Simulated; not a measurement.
**Residual resistivity of an alloy: Ta(100) with 4 layers of random Ta-Ru, 2x2**

Aim: the residual resistivity of a random alloy, from Ta(100) with 4 layers of random Ta-Ru, 2x2 and longer regions.

Main program and level: unnamed code; plane-wave DFT, PBE, PAW files; ballistic transport by layer matching (Landauer), zero bias; PAW set soft_1.

### Step 1. The starting structure

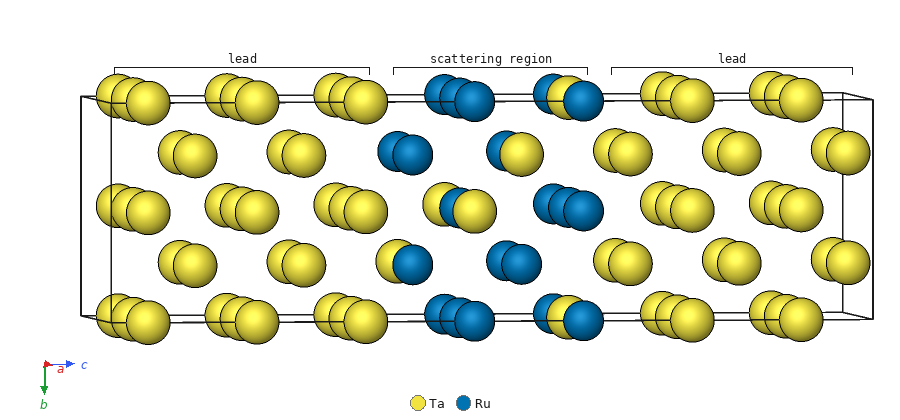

The cell as given, from the side, with the c axis across the page (tantalum yellow, ruthenium blue). Some periodic images of atoms are drawn too.

The cell holds 56 atoms: 44 Ta and 12 Ru. Its edges and angles: a = 6.605 Å, b = 6.605 Å, c = 23.118 Å, α = 90.0°, β = 90.0°, γ = 90.0°. It derives from Ta. Regions: lead, 40 atoms (40 Ta); scattering region, 16 atoms (12 Ru and 4 Ta). The structure is stacked along c, and the current runs across the ab planes.

### Step 2. With 4 alloy layers

In 4 layers a share of 0.75 of the sites is given to Ru at random. The layers about the cell's end stay perfect and serve as the lead. Energies from -0.05 to 0.05 eV in steps of 0.05 eV are too few for the program's thermal sum, so it prints no conductance; for a metal the transmission near the Fermi level serves, at a fraction of the cost.

File input.yaml:

```yaml
crystal:
  lattice:
    - [6.60512, 0.0, 0.0]
    - [0.0, 6.60512, 0.0]
    - [0.0, 0.0, 23.11792]
  atoms:
    - { symbol: Ta, position: [0.0, 0.0, 0.0357142857] }
    - { symbol: Ta, position: [0.0, 0.5, 0.0357142857] }
    - { symbol: Ta, position: [0.5, 0.0, 0.0357142857] }
    - { symbol: Ta, position: [0.5, 0.5, 0.0357142857] }
    - { symbol: Ta, position: [0.25, 0.25, 0.1071428571] }
    - { symbol: Ta, position: [0.25, 0.75, 0.1071428571] }
    - { symbol: Ta, position: [0.75, 0.25, 0.1071428571] }
    - { symbol: Ta, position: [0.75, 0.75, 0.1071428571] }
    - { symbol: Ta, position: [0.0, 0.0, 0.1785714286] }
    - { symbol: Ta, position: [0.0, 0.5, 0.1785714286] }
    - { symbol: Ta, position: [0.5, 0.0, 0.1785714286] }
    - { symbol: Ta, position: [0.5, 0.5, 0.1785714286] }
    - { symbol: Ta, position: [0.25, 0.25, 0.25] }
    - { symbol: Ta, position: [0.25, 0.75, 0.25] }
    - { symbol: Ta, position: [0.75, 0.25, 0.25] }
    - { symbol: Ta, position: [0.75, 0.75, 0.25] }
    - { symbol: Ta, position: [0.0, 0.0, 0.3214285714] }
    - { symbol: Ta, position: [0.0, 0.5, 0.3214285714] }
    - { symbol: Ta, position: [0.5, 0.0, 0.3214285714] }
    - { symbol: Ta, position: [0.5, 0.5, 0.3214285714] }
    - { symbol: Ru, position: [0.25, 0.25, 0.3928571429] }
    - { symbol: Ta, position: [0.25, 0.75, 0.3928571429] }
    - { symbol: Ru, position: [0.75, 0.25, 0.3928571429] }
    - { symbol: Ru, position: [0.75, 0.75, 0.3928571429] }
    - { symbol: Ru, position: [0.0, 0.0, 0.4642857143] }
    - { symbol: Ta, position: [0.0, 0.5, 0.4642857143] }
    - { symbol: Ru, position: [0.5, 0.0, 0.4642857143] }
    - { symbol: Ru, position: [0.5, 0.5, 0.4642857143] }
    - { symbol: Ru, position: [0.25, 0.25, 0.5357142857] }
    - { symbol: Ru, position: [0.25, 0.75, 0.5357142857] }
    - { symbol: Ta, position: [0.75, 0.25, 0.5357142857] }
    - { symbol: Ru, position: [0.75, 0.75, 0.5357142857] }
    - { symbol: Ru, position: [0.0, 0.0, 0.6071428571] }
    - { symbol: Ru, position: [0.0, 0.5, 0.6071428571] }
    - { symbol: Ta, position: [0.5, 0.0, 0.6071428571] }
    - { symbol: Ru, position: [0.5, 0.5, 0.6071428571] }
    - { symbol: Ta, position: [0.25, 0.25, 0.6785714286] }
    - { symbol: Ta, position: [0.25, 0.75, 0.6785714286] }
    - { symbol: Ta, position: [0.75, 0.25, 0.6785714286] }
    - { symbol: Ta, position: [0.75, 0.75, 0.6785714286] }
    - { symbol: Ta, position: [0.0, 0.0, 0.75] }
    - { symbol: Ta, position: [0.0, 0.5, 0.75] }
    - { symbol: Ta, position: [0.5, 0.0, 0.75] }
    - { symbol: Ta, position: [0.5, 0.5, 0.75] }
    - { symbol: Ta, position: [0.25, 0.25, 0.8214285714] }
    - { symbol: Ta, position: [0.25, 0.75, 0.8214285714] }
    - { symbol: Ta, position: [0.75, 0.25, 0.8214285714] }
    - { symbol: Ta, position: [0.75, 0.75, 0.8214285714] }
    - { symbol: Ta, position: [0.0, 0.0, 0.8928571429] }
    - { symbol: Ta, position: [0.0, 0.5, 0.8928571429] }
    - { symbol: Ta, position: [0.5, 0.0, 0.8928571429] }
    - { symbol: Ta, position: [0.5, 0.5, 0.8928571429] }
    - { symbol: Ta, position: [0.25, 0.25, 0.9642857143] }
    - { symbol: Ta, position: [0.25, 0.75, 0.9642857143] }
    - { symbol: Ta, position: [0.75, 0.25, 0.9642857143] }
    - { symbol: Ta, position: [0.75, 0.75, 0.9642857143] }
kpoints:
  mp_grid: { grid: [4, 4, 1] }
hamiltonian:
  xc: pbe
  pseudopotentials: { kind: paw, paw: { folder: soft_1 } }
scf:
  occupations: { method: fermi_dirac, width: 0.1 }
output:
  transmission: { leads: [[0, 4]], kmesh: [8, 8], e_range: [-0.05, 0.05], de: 0.05 }
  write_potential: true
  write_density: true
  volumetric_format: npy
```

On the command line:

```bash
$ dft run input.yaml --threads 4 --pin off --max-ram 15360MiB --backend cpu --events-out ev --progress --plain --runs-dir out
```

Numbers of over 12 decimals in the logs are rounded to 6 here.

Output:

```text
Engine: dft, aarch64-unknown-linux-gnu
Pseudopotentials: kind: paw
Pseudopotential: Ta, paw, valence charge 13, recommended cutoff 420 eV (normal), soft_1/Ta.paw
Pseudopotential: Ru, paw, valence charge 16, recommended cutoff 420 eV (normal), soft_1/Ru.paw
Functional definition: PBE
  parameter kappa = 0.804
  parameter beta = 0.066725
  exchange = pbe_x(kappa = kappa, mu = beta*pi^2/3)
  correlation = pbe_c(beta = beta)
Crystal: 56 atoms, lattice volume = 1008.580 Å³
Basis set: ecut = 420 eV, 19677 PW (Γ)
Bands: 459, of which v1, the nominal top of the filled ones, is band 382 counted from 1 (381 counted from 0)
Symmetry: 4 space group operations
Space group: C2/m (ITA 12), of the structure as read, at distance tolerance 1.0e-4 Å
k-points: 7 of 16
Non-local potential: Ta, projectors of the file, l = 0: 3, l = 1: 2, l = 2: 2, l = 3: 1
Non-local potential: Ru, projectors of the file, l = 0: 3, l = 1: 2, l = 2: 2, l = 3: 1
PAW form: soft (Blöchl's): semilocal exchange-correlation on the pseudo side does not see the compensation charge
PAW one-centre angular grid: Ta, 590 points (default); XC on 64 Gauss nodes
PAW one-centre angular grid: Ru, 590 points (default); XC on 64 Gauss nodes
Initial density: superposition of atomic densities (chi_scale 0.1, normalization cell, long waves of neutral atoms (reshape's long-wave potential 16.50 eV rms, cloud 3.16 Å wide))
Initial wavefunctions: pseudopotential atomic-orbital guess
Functional: x = pbe(κ = 0.804, μ = 0.219515), c = pbe(β = 0.066725)
SCF iter   1: F=—  HF=-507904.879530 eV  |F-HF|=—  |Δ(HF+E_count)|=         —  Δρ=2.96e-1  dr2=1.90e4  ethr=3.10e-3  ⟨swp⟩=5.3  Hψ=12332  notcnv=0
preconditioner: auto → Kerker (q_TF=auto, 2.605 Å⁻¹)  [metal: Δε(μ)=0.008 eV  Ē_g=5.016 eV  σ=0.100 eV  W_gap=0.02  n_scr=294 (ndim 8)  ℏωp=20.8 eV  f_vac=0.000  D(μ)=49.33/eV (n_scr^D=432)]
SCF iter   2: F=—  HF=-507636.710231 eV  |F-HF|=—  |Δ(HF+E_count)|=    2.68e2  Δρ=1.01e-1  dr2=1.74e3  ethr=3.10e-3  ⟨swp⟩=14.1  Hψ=21944  notcnv=0  defer=7
SCF iter   3: F=—  HF=-507616.005033 eV  |F-HF|=—  |Δ(HF+E_count)|=    2.07e1  Δρ=7.70e-2  dr2=1.52e2  ethr=3.10e-3  ⟨swp⟩=10.4  Hψ=10976  notcnv=0  defer=60
SCF iter   4: F=—  HF=-507612.770727 eV  |F-HF|=—  |Δ(HF+E_count)|=    3.23e0  Δρ=6.94e-2  dr2=7.65e2  ethr=3.10e-3  ⟨swp⟩=6.4  Hψ=8005  notcnv=0  defer=72  recentre
SCF iter   5: F=—  HF=-507607.723836 eV  |F-HF|=—  |Δ(HF+E_count)|=    5.05e0  Δρ=3.90e-2  dr2=4.97e1  ethr=3.10e-3  ⟨swp⟩=6.7  Hψ=8954  notcnv=0  defer=50
SCF iter   6: F=—  HF=-507605.575381 eV  |F-HF|=—  |Δ(HF+E_count)|=    2.15e0  Δρ=6.46e-3  dr2=3.53e0  ethr=3.10e-3  ⟨swp⟩=3.3  Hψ=4395  notcnv=0  defer=55
SCF iter   7: F=—  HF=-507605.463749 eV  |F-HF|=—  |Δ(HF+E_count)|=   1.12e-1  Δρ=2.36e-3  dr2=7.37e-1  ethr=4.62e-4  ⟨swp⟩=4.0  Hψ=3437  notcnv=0  defer=67
SCF iter   8: F=—  HF=-507605.454316 eV  |F-HF|=—  |Δ(HF+E_count)|=   9.43e-3  Δρ=1.02e-3  dr2=1.47e-1  ethr=9.64e-5  ⟨swp⟩=2.0  Hψ=3496  notcnv=0  defer=53
SCF iter   9: F=—  HF=-507605.453546 eV  |F-HF|=—  |Δ(HF+E_count)|=   7.71e-4  Δρ=4.43e-4  dr2=2.62e-2  ethr=1.92e-5  ⟨swp⟩=1.0  Hψ=3160  notcnv=0  defer=53
SCF iter  10: F=—  HF=-507605.453394 eV  |F-HF|=—  |Δ(HF+E_count)|=   1.51e-4  Δρ=4.49e-5  dr2=3.06e-5  ethr=3.43e-6  ⟨swp⟩=1.0  Hψ=3160  notcnv=0  defer=53
SCF iter  11: F=—  HF=-507605.452825 eV  |F-HF|=—  |Δ(HF+E_count)|=   5.69e-4  Δρ=1.89e-5  dr2=1.61e-5  ethr=4.00e-9  ⟨swp⟩=3.0  Hψ=4571  notcnv=0  defer=53
SCF iter  12: F=—  HF=-507605.452825 eV  |F-HF|=—  |Δ(HF+E_count)|=   5.93e-7  Δρ=3.01e-6  dr2=1.15e-7  ethr=2.10e-9  ⟨swp⟩=1.0  Hψ=3167  notcnv=0  defer=53
SCF iter  13: F=-507605.452825 eV  HF=-507605.452825 eV  |F-HF|=1.62e-8  |Δ(HF+E_count)|=  2.33e-10  Δρ=9.78e-7  dr2=1.94e-8  ethr=1.31e-11  ⟨swp⟩=14.9  Hψ=11517  notcnv=0
SCF 1 converged in 13 iterations: F = -507605.452825 eV  dr2 = 1.94e-8
  greatest PAW one-centre occupation: 1.000 electrons in one spin orbital (limit 2), on the Ru atom at site 35 (counted from 0), in its partial waves of l = 0
transmission: 90 of 882 steps passed
transmission: 180 of 882 steps passed
[...]
transmission: 882 of 882 steps passed
SCF converged after 13 iterations
Free energy (F): -507605.452825 eV
Harris-Foulkes:  -507605.452825 eV  (|F-HF|=1.62e-8)
Internal energy: -507603.096273 eV  (E = F + TS)
E sigma→0 (E₀):  -507604.274549 eV
Entropy (-TS):   -2.356551 eV (-42.081 meV/atom)
Fermi energy:    18.198628 eV
--- Per-component energies (eV) ---
  E_band       = -6449.507741
  E_kinetic    = 22723.447621
  E_local      = -48588.401608  (includes V_loc(G=0)·N_el)
  E_nonlocal   = 4481.658375
  E_hartree    = 17852.940452
  E_xc         = -16132.122416
  E_vxc        = -12801.839542  (∫ρ·V_xc dr)
  E_paw        = -407423.102851  (= ΣΔE_a)
  E_vpaw       = -7970.275463  (= ΣTr[D̂ρ^β])
  E_aug_tail   = 0.012397  (compensation charges beyond the density's cutoff)
  E_ewald      = -80517.528243
  E_smearing   = -2.356551  (= −TS)
  E_closure    = -0.000000  (closes the sum)
  Σ components = -507605.452825   (vs F -507605.452825, Δ=0.00e0)
--- Band table (eV; the first three rows and the last of 7) ---
  k-point 0: bands = [... 378 lower, 18.6225, 18.7076, 18.7869, 18.8155, 18.8317, 18.8318, 18.8328, 18.8599, ... 73 higher]
  k-point 1: bands = [... 378 lower, 18.3248, 18.3561, 18.4031, 18.4533, 18.4736, 18.4885, 18.5125, 18.5399, ... 73 higher]
  k-point 2: bands = [... 378 lower, 18.0861, 18.0944, 18.1147, 18.1484, 18.1486, 18.1635, 18.1652, 18.1914, ... 73 higher]
  k-point 6: bands = [... 378 lower, 17.5122, 17.5298, 17.5327, 17.5328, 17.5336, 17.5371, 17.8535, 17.8584, ... 73 higher]
--- Transmission ---
  basis      : 377 plane waves across, 42 finite elements along
  points     : 21, standing for a mesh of 8 x 8
  energies   : 3 from -0.050000 to 0.050000 eV about the Fermi level, 0.050000 eV apart; the leads are filled to 0.000000 eV, and channels, transmission and decay are at 0.000000 eV
  crystal 0  : Ta4, at the sites [0, 4], period 1.6513 Å, over 16.51 Å; its Hamiltonian steps by up to 10.5 meV
    offset         : up to 0.0000 Å between an atom of the period and one for which it stands
    channels       : 1.042188e1 a spin
    conductance    : none, the energies end too early or step too widely for 300 K: set another output.transmission.e_range or a lower de, or, where they end at an eighth of basis.ecutwfc, a higher one
  junction   : crystal 0 to crystal 0, 0.70 to 22.16 Å
    transmission   : 3.150605e0 a spin
    conductance    : none, the energies end too early or step too widely for 300 K: set another output.transmission.e_range or a lower de, or, where they end at an eighth of basis.ecutwfc, a higher one
```

Elapsed: 13 min, on 4 threads of Arm Neoverse V1, shared host; peak memory 8.6 GiB.

In the SCF lines HF is the Harris–Foulkes energy and dr2 the Hartree energy of the density residual, in eV; the loop may stop once dr2 is under the threshold and the program's other checks hold. Hψ counts applications of the Hamiltonian.

This step gave:

```yaml
free_energy: -507605.4528 eV
energy_at_zero_smearing: -507604.2745 eV
fermi_energy: 18.20 eV
cell_area: 43.63 Å²
transmission_per_spin_nearest_the_fermi_level: 3.151
open_channels_per_spin_nearest_the_fermi_level: 10.42
step_of_the_lead_s_potential: 10.5 meV
```

Per spin. Table of transmission, zone mean by energy, zero at the Fermi level:

```
energy (eV)  transmission, zone mean
    -0.0500                     3.07
     0.0000                     3.15
     0.0500                     3.05
```

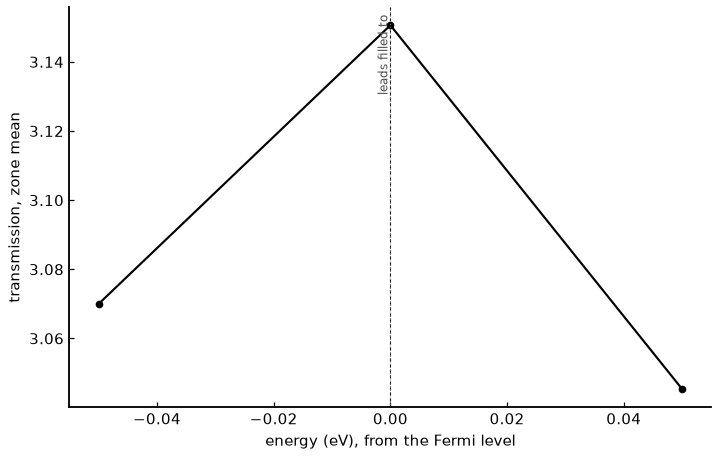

Transmission, zone mean against energy.

Per spin. Open channels, zone mean, lead against energy, zero at the Fermi level:

```
energy (eV)  open channels, zone mean, lead
    -0.0500                            10.3
     0.0000                            10.4
     0.0500                            9.86
```

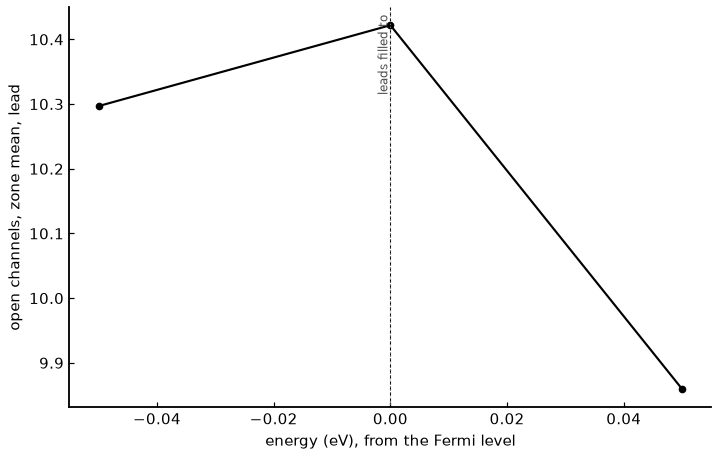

Open channels, zone mean, lead, plotted against energy.

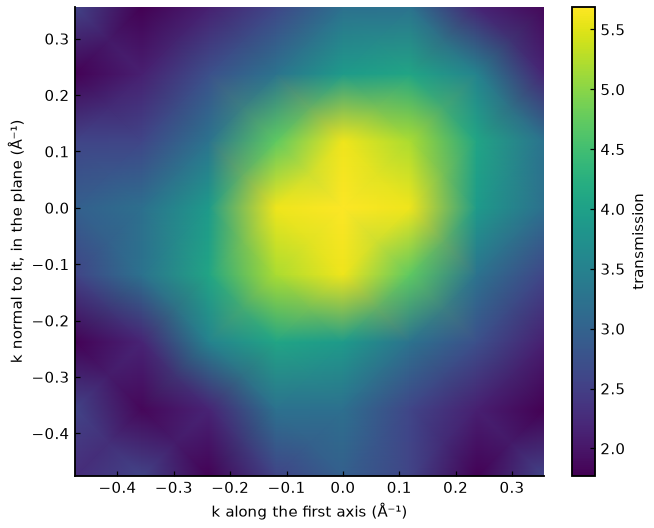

Transmission over k1 and k2. At 0.0000 eV from the Fermi level.

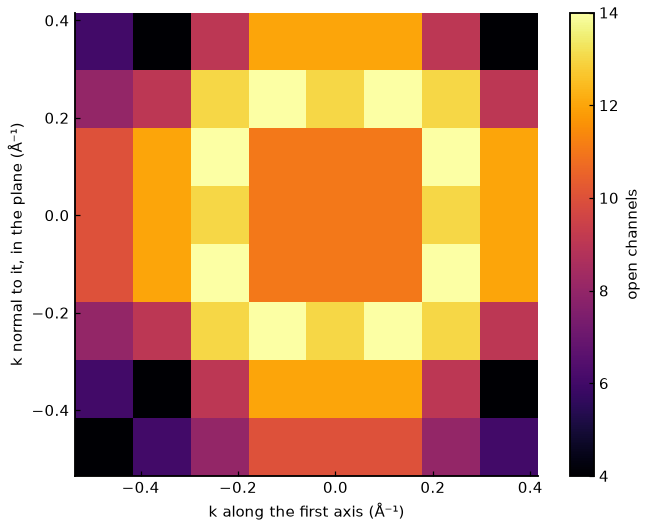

Open channels over k1 and k2. At 0.0000 eV from the Fermi level.

Over the solved energies the transmission per spin lies between 3.05 and 3.15, out of 10.2 channels of the lead on average (up to 10.4).

(Continued in part 2 of 2.)

[Logs are printed without paths, hosts, clocks, repeated set-up lines and the standing remarks that a program may print on its own settings, such as how far it seeks lower states.]

[Hosts, paths, dates, database ids (printed as entryN), source tags and the programs' standing remarks are cut or masked in the printed files.]
